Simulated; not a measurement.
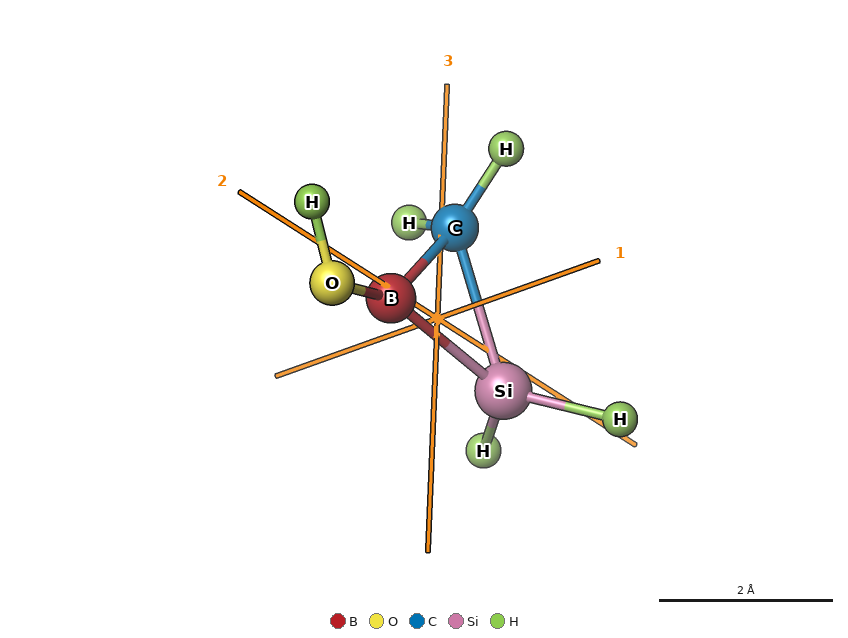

The three principal axes of inertia are drawn and numbered. Distant atoms are faded towards the background colour. The computed structure is the end point of a PBE-D4/def2-SVP optimisation. No frequency run is at hand to confirm it as a minimum. Masses are those of the most abundant isotopes; constants are for the rigid equilibrium geometry.

### Which line is the a axis (least moment of inertia), which b and which c?

a is line 2, b is line 3, c is line 1; the moments are 39.7, 129, 159 u Å².

### What kind of rotor is it, and what are its rotational constants in MHz?

An asymmetric top (C1): A = 12722, B = 3916, C = 3174 MHz. Ray's parameter κ is −0.84, nearer the prolate limit.

Timing: the run behind this (9 atoms in its input) took 46 s of wall time on 2 threads of Arm Neoverse V1. The host was shared, so the time is rough. The program was a development build.
